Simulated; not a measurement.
# Work function of Cu(111) under Si

PBE in the unnamed code; the work function is that of the covered face.

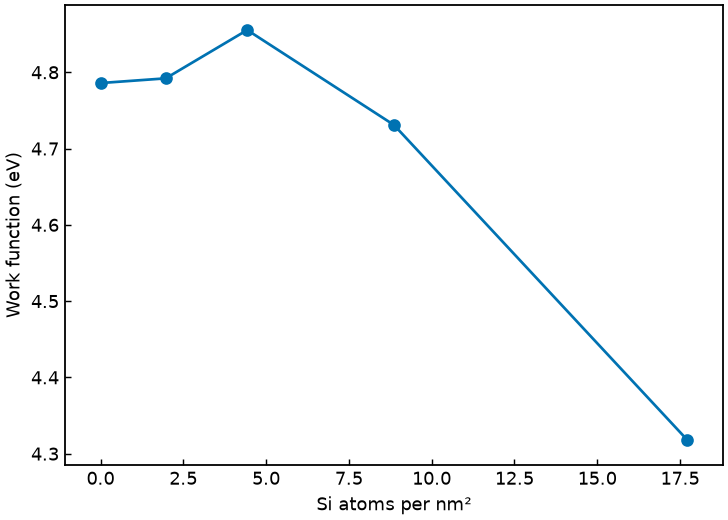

The clean face has 4.79 eV. With Si the work function first rises to 4.86 eV at 4.4 per nm² and then falls to 4.32 eV at 17.7 per nm², the densest layer that was run. Si was placed in fcc hollows in every run. Whether layers this dense form on the real surface, or with other sites, isn't tested.

| Si per nm² | work function (eV) |
| --- | --- |
| 0.00 | 4.79 |
| 1.97 | 4.79 |
| 4.43 | 4.86 |
| 8.86 | 4.73 |
| 17.72 | 4.32 |

Unless a measurement is named, the values are calculated.

Measured cost of this study's runs, whether or not they are used above (unnamed code, PBE, cutoff 420 eV), all on 4 threads of Arm Neoverse V1, shared host:

| run | formula | atoms | k-mesh | wall time |
| --- | --- | --- | --- | --- |
| relaxation of atoms | Cu | 4 | 12×12×1 | 4.7 s |
| relaxation of atoms | Cu36Si | 37 | 4×4×1 | 11 min |
| relaxation of atoms and DOS | Cu16Si | 17 | 6×6×1 | 3 min |
| relaxation of atoms and DOS | Cu8Si | 18 | 6×6×1 | 5.7 min |
| relaxation of atoms | Cu4Si | 5 | 12×12×1 | 14 s |
